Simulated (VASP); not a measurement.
Run report: W₃C₂, workfunction calculation (part 1 of 2)

System: W₃C₂ (slab, 5 atoms in the cell).
Method: Kohn-Sham DFT of a periodic cell, PBE, VASP PAW PBE potentials, recommended, no spin polarisation (VASP 6.6.1).

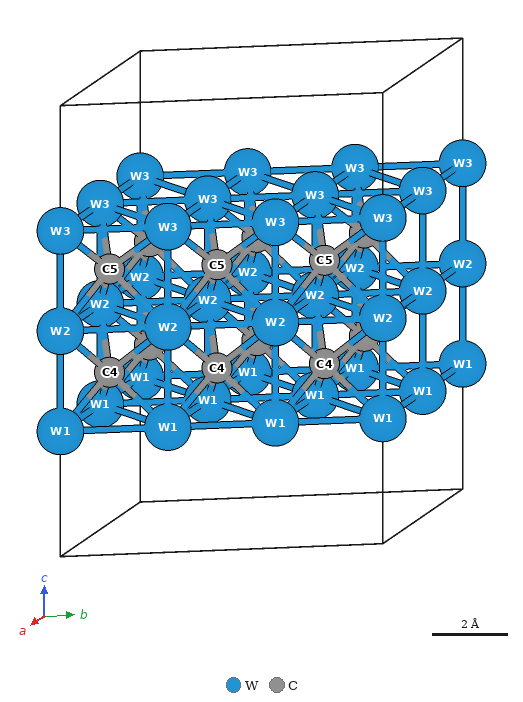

Fig. 1: The structure (ball-and-stick view of the 2 × 3 repeat of the cell, with the vacuum cut short, seen slightly off an axis; atoms are numbered from 1 in the order of the input).

**INCAR**
```
SYSTEM = W3C2
PREC = Accurate ; ENCUT = 240
EDIFF = 1E-6 ; ISMEAR = 1
SIGMA = 0.1 ; LREAL = .False.
LASPH = .True. ; NELM = 100
ALGO = Normal ; ISIF = 2
LWAVE = .False. ; LCHARG = .True.
LDIPOL = .True. ; IDIPOL = 3
DIPOL = 0.5 0.5 0.500 ; GGA = PE
LVHAR = .True. ; LVACPOTAV = .True.
KPAR = 2
```

**KPOINTS**
```
regular mesh
0
Gamma
  13 13 1
  0 0 0
```

**POSCAR**
```
W3C2                                    
1.0
    1.4613884900      2.5311991400      0.0000000000
   -2.9227769700      0.0000000000      0.0000000000
    0.0000000000      0.0000000000     25.4327247600
  W               C             
     3     2
Selective dynamics
Direct
     0.0000000000000000    0.0000000000000000    0.3878520800000018   F   F   F
     1.0000000000000000    0.0000000000000000    0.4980202281566314   T   T   T
     1.0000000000000000    0.0000000000000000    0.6081257064503213   T   T   T
     0.6666669999999968    0.3333330000000032    0.4412780876997072   T   T   T
     0.6666669999999968    0.3333330000000032    0.5547552607015579   T   T   T
```

Run on 2 threads of Intel Xeon @ 2.50GHz (Skylake/Cascade Lake), 64 GiB of memory available, shared host.

Launched with:
```bash
cat potpaw_PBE.64/W_sv/POTCAR potpaw_PBE.64/C/POTCAR > POTCAR
mpirun -np 2 vasp_std > vasp.out
```

**OSZICAR**
```
N       E                     dE             d eps       ncg     rms          rms(c)
DAV:   1     0.342253647089E+03    0.34225E+03   -0.24020E+04  1628   0.910E+02
DAV:   2    -0.410303254235E+02   -0.38328E+03   -0.37407E+03  1504   0.345E+02
DAV:   3    -0.606542154514E+02   -0.19624E+02   -0.19264E+02  1528   0.771E+01
DAV:   4    -0.614234362908E+02   -0.76922E+00   -0.75626E+00  1690   0.135E+01
DAV:   5    -0.614429424568E+02   -0.19506E-01   -0.19473E-01  1606   0.209E+00    0.450E+01
DAV:   6    -0.552250665509E+02    0.62179E+01   -0.38773E+01  1544   0.328E+01    0.143E+01
DAV:   7    -0.551606638936E+02    0.64403E-01   -0.41603E+00  1612   0.175E+01    0.537E+00
DAV:   8    -0.550025253055E+02    0.15814E+00   -0.31980E+00  1606   0.111E+01    0.238E+00
DAV:   9    -0.548834085632E+02    0.11912E+00   -0.55612E-01  1654   0.568E+00    0.886E-01
DAV:  10    -0.548764616329E+02    0.69469E-02   -0.14431E-01  1666   0.272E+00    0.550E-01
DAV:  11    -0.548749297257E+02    0.15319E-02   -0.93702E-02  1526   0.182E+00    0.558E-01
DAV:  12    -0.548709848362E+02    0.39449E-02   -0.17755E-02  1498   0.768E-01    0.216E-01
DAV:  13    -0.548709948028E+02   -0.99665E-05   -0.25384E-03  1840   0.260E-01    0.879E-02
DAV:  14    -0.548708898551E+02    0.10495E-03   -0.61011E-04  1538   0.187E-01    0.378E-02
DAV:  15    -0.548709166337E+02   -0.26779E-04   -0.14800E-04  1496   0.646E-02    0.378E-02
DAV:  16    -0.548709680673E+02   -0.51434E-04   -0.36225E-05  1532   0.391E-02    0.154E-02
DAV:  17    -0.548710332565E+02   -0.65189E-04   -0.13279E-04  1482   0.577E-02    0.186E-02
DAV:  18    -0.548711196055E+02   -0.86349E-04   -0.30986E-05  1362   0.307E-02    0.642E-03
DAV:  19    -0.548711407689E+02   -0.21163E-04   -0.40039E-06  1278   0.104E-02    0.378E-03
DAV:  20    -0.548711690004E+02   -0.28231E-04   -0.13911E-06  1000   0.637E-03    0.405E-03
DAV:  21    -0.548711802051E+02   -0.11205E-04   -0.43048E-07   898   0.434E-03    0.206E-03
DAV:  22    -0.548711887467E+02   -0.85416E-05   -0.29312E-07   920   0.272E-03    0.812E-04
DAV:  23    -0.548711928327E+02   -0.40860E-05   -0.72877E-08   816   0.172E-03    0.388E-04
DAV:  24    -0.548711933363E+02   -0.50360E-06   -0.48780E-08   810   0.104E-03
   1 F= -.54871193E+02 E0= -.54871168E+02  d E =-.761875E-04
```

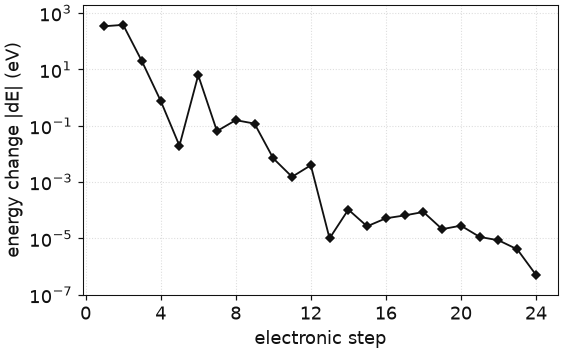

Fig. 2: Convergence of the self-consistent field: energy change |dE| against the electronic step. It takes 24 electronic steps. The density is held fixed in the first few steps, and dE rises again when its update begins.

**Parts of OUTCAR**
```
SYSTEM = W3C2
   PREC = Accurate
   ENCUT = 240
   EDIFF = 1E-6
   ISMEAR = 1
   LREAL = .False.
   LASPH = .True.
   NELM = 100
   ISIF = 2
   GGA = PE

 ion  position               nearest neighbor table
   1  0.000  0.000  0.388-   4 2.17   4 2.17   4 2.17   2 2.80
   2  0.000  0.000  0.498-   5 2.22   5 2.22   5 2.22   4 2.22   4 2.22   4 2.22   3 2.80   1 2.80

   3  0.000  0.000  0.608-   5 2.17   5 2.17   5 2.17   2 2.80
   4  0.667  0.333  0.441-   1 2.17   1 2.17   1 2.17   2 2.22   2 2.22   2 2.22
   5  0.667  0.333  0.555-   3 2.17   3 2.17   3 2.17   2 2.22   2 2.22   2 2.22

  LATTYP: Found a hexagonal cell.
 ALAT       =     2.9227770023
 C/A-ratio  =     8.7015618161

  Lattice vectors:

 A1 = (   1.4613884900,   2.5311991400,   0.0000000000)
 A2 = (  -2.9227769700,   0.0000000000,   0.0000000000)
 A3 = (   0.0000000000,   0.0000000000,  25.4327247600)

Analysis of symmetry for initial positions (statically):
=====================================================================
 Subroutine PRICEL returns:
 Original cell was already a primitive cell.

 Routine SETGRP: Setting up the symmetry group for a
 hexagonal supercell.

 Subroutine GETGRP returns: Found  6 space group operations
 (whereof  6 operations were pure point group operations)
 out of a pool of 24 trial point group operations.

The static configuration has the point symmetry C_3v.

Analysis of symmetry for dynamics (positions and initial velocities):
=====================================================================
 Subroutine PRICEL returns:
 Original cell was already a primitive cell.

 Routine SETGRP: Setting up the symmetry group for a
 hexagonal supercell.

 Subroutine GETGRP returns: Found  6 space group operations
 (whereof  6 operations were pure point group operations)
 out of a pool of 24 trial point group operations.

The dynamic configuration has the point symmetry C_3v.

Analysis of constrained symmetry for selective dynamics:
=====================================================================
 Subroutine PRICEL returns:
 Original cell was already a primitive cell.

 Routine SETGRP: Setting up the symmetry group for a
 hexagonal supercell.

 Subroutine GETGRP returns: Found  6 space group operations
 (whereof  6 operations were pure point group operations)
 out of a pool of 24 trial point group operations.

The constrained configuration has the point symmetry C_3v.

 Subroutine INISYM returns: Found  6 space group operations
 (whereof  6 operations are pure point group operations),
 and found     1 'primitive' translations

----------------------------------------------------------------------------------------

                                     Primitive cell

  volume of cell :     188.1546

  direct lattice vectors                    reciprocal lattice vectors
     1.461388490  2.531199140  0.000000000     0.000000000  0.395069666  0.000000000
    -2.922776970  0.000000000  0.000000000    -0.342140372  0.197534834  0.000000000
     0.000000000  0.000000000 25.432724760     0.000000000  0.000000000  0.039319421

  length of vectors
     2.922777002  2.922776970 25.432724760     0.395069666  0.395069671  0.039319421

  position of ions in fractional coordinates (direct lattice)
     0.000000000  0.000000000  0.387852080
     0.000000000  0.000000000  0.498020228
     0.000000000  0.000000000  0.608125706
     0.666667000  0.333333000  0.441278088
     0.666667000  0.333333000  0.554755261

  ion indices of the primitive-cell ions
   primitive index   ion index
                 1           1
                 2           2
                 3           3
                 4           4
                 5           5

----------------------------------------------------------------------------------------

 KPOINTS: regular mesh

Automatic generation of k-mesh.
 Grid dimensions read from file:
 generate k-points for:   13   13    1

 Generating k-lattice:

  Cartesian coordinates                     Fractional coordinates (reciprocal lattice)
     0.000000000  0.030389974  0.000000000     0.076923077  0.000000000  0.000000000
    -0.026318490  0.015194987  0.000000000     0.000000000  0.076923077  0.000000000
     0.000000000  0.000000000  0.039319421     0.000000000  0.000000000  1.000000000

  Length of vectors
     0.030389974  0.030389975  0.039319421

  Shift w.r.t. Gamma in fractional coordinates (k-lattice)
     0.000000000  0.000000000  0.000000000

 Subroutine IBZKPT returns following result:
 ===========================================

 Found     21 irreducible k-points:

 Following reciprocal coordinates:
            Coordinates               Weight
  0.000000  0.000000  0.000000      1.000000
  0.076923  0.000000  0.000000      6.000000
  0.153846  0.000000  0.000000      6.000000
  0.230769  0.000000  0.000000      6.000000
  0.307692  0.000000  0.000000      6.000000
  0.384615  0.000000  0.000000      6.000000
  0.461538  0.000000  0.000000      6.000000
  0.076923  0.076923  0.000000      6.000000
  0.153846  0.076923  0.000000     12.000000
  0.230769  0.076923  0.000000     12.000000
  0.307692  0.076923  0.000000     12.000000
  0.384615  0.076923  0.000000     12.000000
  0.461538  0.076923  0.000000      6.000000
  0.153846  0.153846  0.000000      6.000000
  0.230769  0.153846  0.000000     12.000000
  0.307692  0.153846  0.000000     12.000000
  0.384615  0.153846  0.000000     12.000000
  0.230769  0.230769  0.000000      6.000000
  0.307692  0.230769  0.000000     12.000000
  0.384615  0.230769  0.000000      6.000000
  0.307692  0.307692  0.000000      6.000000
   k-points           NKPTS =     21   k-points in BZ     NKDIM =     21   number of bands    NBANDS=     30
   number of dos      NEDOS =    301   number of ions     NIONS =      5
   total plane-waves  NPLWV =  35840
   dimension x,y,z NGX =    16 NGY =   16 NGZ =  140
   dimension x,y,z NGXF=    32 NGYF=   32 NGZF=  280
   ions per type =               3   2
   NGX,Y,Z   is equivalent  to a cutoff of   9.10,  9.10,  9.15 a.u.
   NGXF,Y,Z  is equivalent  to a cutoff of  18.20, 18.20, 18.30 a.u.
 SYSTEM =  W3C2
   PREC   = accura    normal or accurate (medium, high low for compatibility)
   ISTART =      0    job   : 0-new  1-cont  2-samecut
   ICHARG =      2    charge: 1-file 2-atom 10-const
   ISPIN  =      1    spin polarized calculation?
   LNONCOLLINEAR =      F non collinear calculations
   LSORBIT =      F    spin-orbit coupling
   LASPH  =      T    aspherical Exc in radial PAW
   ENCUT  =  240.0 eV  17.64 Ry    4.20 a.u.   3.69  3.69 32.13*2*pi/ulx,y,z
   NELM   =    100;   NELMIN=  2; NELMDL= -5     # of ELM steps
   EDIFF  = 0.1E-05   stopping-criterion for ELM
   LREAL  =      F    real-space projection
   EDIFFG = 0.1E-04   stopping-criterion for IOM
   NSW    =      0    number of steps for IOM
   IBRION =     -1    ionic relax: 0-MD 1-quasi-New 2-CG
   NFREE  =      0    steps in history (QN), initial steepest desc. (CG)
   ISIF   =      2    stress and relaxation
   ISYM   =      2    0-nonsym 1-usesym 2-fastsym
   POTIM  = 0.5000    time-step for ionic-motion
   TEBEG  =    0.0;   TEEND  =   0.0 temperature during run
   PSTRESS=    0.0 pullay stress
   NELECT =      50.0000    total number of electrons
   NUPDOWN=      -1.0000    fix difference up-down
   EMIN   =  10.00;   EMAX   =-10.00  energy-range for DOS
   EFERMI =   0.00;   METHOD = LEGACY
   ISMEAR =     1;   SIGMA  =   0.10  broadening in eV -4-tet -1-fermi 0-gaus
   EFERMI_NEDOS =   21; number of points for ismear=-14 and -15
   IALGO  =     38    algorithm
   IMIX   =      4    mixing-type and parameters
     AMIX     =   0.40;   BMIX     =  1.00
     AMIX_MAG =   1.60;   BMIX_MAG =  1.00
  volume/ion in A,a.u.               =      37.63       253.95
  Fermi-wavevector in a.u.,A,eV,Ry     =   1.052511  1.988957 15.072247  1.107779
  Thomas-Fermi vector in A             =   2.187596
   LORBIT       =      0    0 simple, 1 ext, 2 COOP (PROOUT), +10 PAW based schemes
   GGA     = PE    functional components
   LHFCALC =     F    Hartree Fock is set to
   AEXX    =    0.0000 exact exchange contribution
```

The VASP run behind this took 34 s of wall time on 2 MPI ranks of Intel Xeon Platinum 8259CL (Skylake/Cascade Lake). The machine was shared with other jobs, which can slow a run.
